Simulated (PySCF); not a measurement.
**Run report: C6H10FN, excited-state calculation**

C6H10FN, computed with TDDFT PBE/def2-SVPD, vertical, gas phase, core orbitals frozen in the response (PySCF 2.14.0).

Some settings of this run were made unusual or wrong on purpose. The geometry comes from this level: GFN2-xTB.

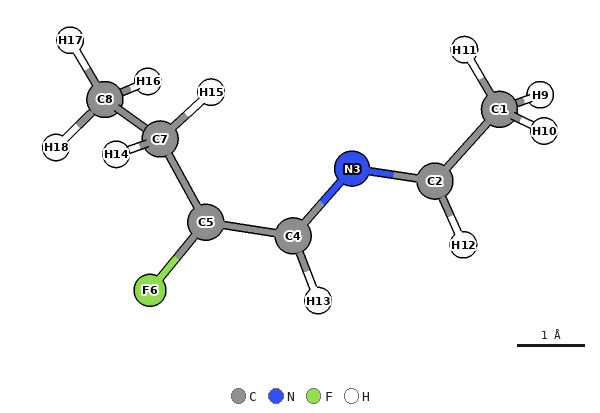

*The input geometry (ball-and-stick view, seen at a tilt; atoms are numbered from 1 in the order of the input).*

The input:
```
{"job": {"kind": "uv", "xc": "PBE", "basis": "def2-SVPD", "nstates": 6, "ntriplets": 2, "tda": false, "scf": {"conv": 0.01, "guess": "random", "max_cycle": 76}}, "charge": 0, "multiplicity": 1}
C      3.295248     0.355597     0.174150
C      2.198042    -0.631467     0.023144
N      0.992589    -0.302829     0.221572
C     -0.012346    -1.230717     0.083283
C     -1.282063    -0.877541     0.288671
F     -2.241719    -1.821988     0.147818
C     -1.798774     0.468068     0.661505
C     -2.659876     1.062598    -0.455486
H      3.847638     0.443570    -0.760884
H      3.994955     0.019115     0.938994
H      2.890868     1.324535     0.451159
H      2.495597    -1.651091    -0.266034
H      0.232055    -2.258640    -0.189217
H     -2.403889     0.371479     1.567112
H     -0.940889     1.106586     0.866106
H     -2.066708     1.201319    -1.356078
H     -3.057429     2.026445    -0.148351
H     -3.492055     0.401280    -0.685781
```

The first line tells a small driver script what to run in PySCF; the rest is the geometry in Å.

Launched with:
```bash
OMP_NUM_THREADS=1 python <driver script> task.json out
```

What the program printed:
```
start from random orthonormal orbitals
final grid: 143568 points
cycle   1  E = -312.2234518897  dE = -2.516e+02  |g| = 1.158e+01  |ddm| = 9.991e+03
cycle   2  E = -235.5608143141  dE =  7.666e+01  |g| = 1.347e+01  |ddm| = 3.035e+02
cycle   3  E = -344.1878507175  dE = -1.086e+02  |g| = 9.027e+00  |ddm| = 2.472e+02
cycle   4  E = -308.5152068171  dE =  3.567e+01  |g| = 1.177e+01  |ddm| = 1.518e+02
cycle   5  E = -382.6234721521  dE = -7.411e+01  |g| = 3.833e+00  |ddm| = 5.200e+01
cycle   6  E = -342.4861430440  dE =  4.014e+01  |g| = 8.889e+00  |ddm| = 3.896e+01
cycle   7  E = -387.8493047042  dE = -4.536e+01  |g| = 1.470e+00  |ddm| = 3.705e+01
cycle   8  E = -387.8095812906  dE =  3.972e-02  |g| = 1.813e+00  |ddm| = 5.075e+00
cycle   9  E = -388.4435139735  dE = -6.339e-01  |g| = 3.782e-01  |ddm| = 3.090e+00
cycle  10  E = -388.4559083704  dE = -1.239e-02  |g| = 3.339e-01  |ddm| = 1.088e+00
cycle  11  E = -388.4822524258  dE = -2.634e-02  |g| = 9.041e-02  |ddm| = 5.252e-01
cycle  12  E = -388.4838126988  dE = -1.560e-03  |g| = 3.021e-02  |ddm| = 1.589e-01
converged SCF energy = -388.4838126988

Static polarisability (au): isotropic 95.456, principal 63.354 81.699 141.317

Singlet excitations
state   eV       nm        f      main configurations
  1   4.4080    281.3   0.00035   H-1->L 0.99
  2   5.1298    241.7   0.53559   H->L 0.90
  3   5.8164    213.2   0.01128   H->L+1 0.73, H->L+2 0.23
  4   6.0520    204.9   0.01185   H->L+2 0.50, H->L+3 0.41
  5   6.1990    200.0   0.00120   H-1->L+1 0.91
  6   6.4009    193.7   0.00009   H->L+4 0.99

Triplet excitations (Tamm-Dancoff, eV): 3.2197 4.0176
```

Outcome:

| quantity | value |
| --- | --- |
| outcome | converged |
| total energy | −388.483813 hartree |
| HOMO | −5.59 eV |
| LUMO | −1.73 eV |
| dipole moment | 1.72 D |
| mean polarisability | 95.46 a.u. |
| lowest singlet excitation | 4.41 eV |
| hardware | 1 CPU thread, shared host |
| wall time | 65 s |
| peak memory | 0.75 GiB |

Some settings of this run were drawn to be unusual or wrong. It converged; results that depend on the unusual settings are not reference values.

Hardware used: one thread of Arm Neoverse V1. The machine was shared with other jobs.
